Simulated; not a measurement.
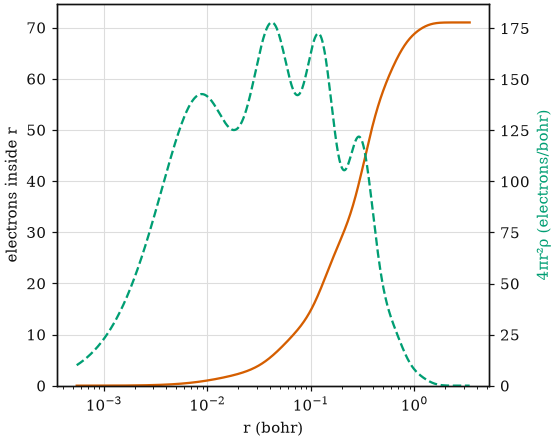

System: the U²¹⁺ ion, configuration [Xe] 4f14 5d1 6s2 (open shells shared over both j by 2j + 1). All numbers are computed, not measured: Dirac Kohn-Sham, LDA (Slater exchange, Perdew-Wang correlation), spin-unpolarised, spherical densities, finite nucleus (the in-house radial solver).

```
Z 92
configuration [Xe] 4f14 5d1 6s2 6p0 7s0 5f0
relativity Dirac
functional lda,pw
spin unpolarised
j_filling average
nucleus finite rms 5.8571 fm
c 137.035999084
```

The plot shows the number of electrons inside radius r (solid) and the radial density 4πr²ρ (dashed).

**What does the plot show?**

The count levels off at 71 electrons. Half of them lie within 0.258 bohr, 90 % within 0.679 bohr and 99 % within 1.30 bohr. The radial density has minima at 0.0180, 0.0743 and 0.210 bohr, where the count stands at 2.1, 10.9 and 30.3; these part the shells that the density resolves.

Run time: the run behind this took 0.22 s of wall time on one thread (processor not recorded).
